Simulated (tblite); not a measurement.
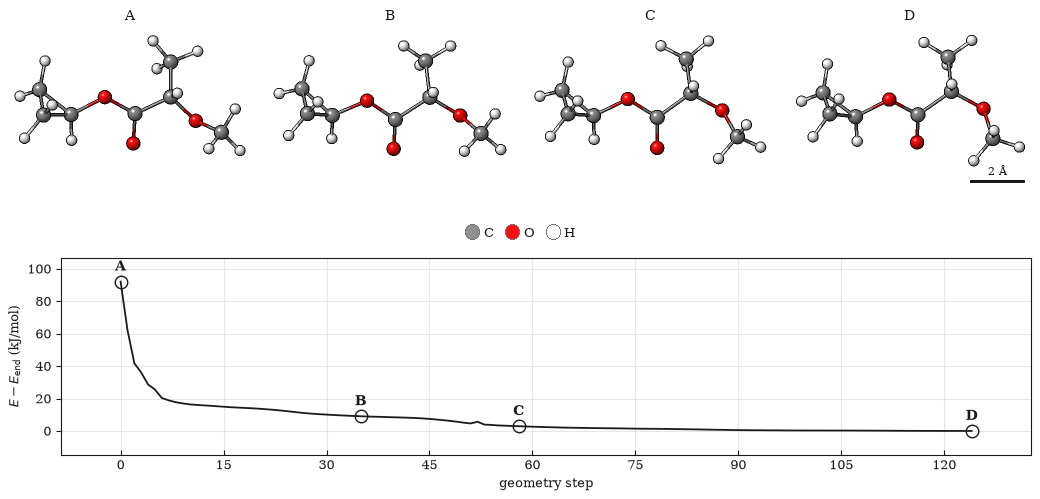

Frames of a relaxation of C7H12O3, marked on the history of the run. The picture is a ball-and-stick view, seen at a tilt.

The calculation used GFN2-xTB geometry optimisation, gas phase (tblite 0.8.0). 

What happens along the run?

The energy falls by 92.1 kJ/mol in 124 geometry steps. The atom that moves furthest after the best rigid fit is an H atom (1.30 Å). Largest moves by element: H 1.30 Å, O 0.56 Å, C 0.40 Å. Among the contacts that change: C–O 1.283 → 1.201 Å, C–C 1.472 → 1.531 Å, C–H 1.116 → 1.079 Å, C–O 1.368 → 1.337 Å. Among the angles between lasting bonds that change: C–C–O 119.6° → 109.6°, C–C–H 112.4° → 120.5°, O–C–C 105.2° → 112.8°. Among other motions, torsion angles change about C–O by about 50°. From step 0 to 35: H atoms move most (0.40 Å), energy −83.0 kJ/mol. From step 35 to 58: H atoms move most (0.58 Å), energy −6.14 kJ/mol. From step 58 to 124: an H atom moves most (0.52 Å), energy −2.91 kJ/mol.

Run time: the GFN2-xTB geometry optimisation behind this (22 atoms in its input) needed 1.6 s of wall time on one thread of Arm Neoverse N1, with a peak memory of 0.18 GiB. The host was shared with other jobs.
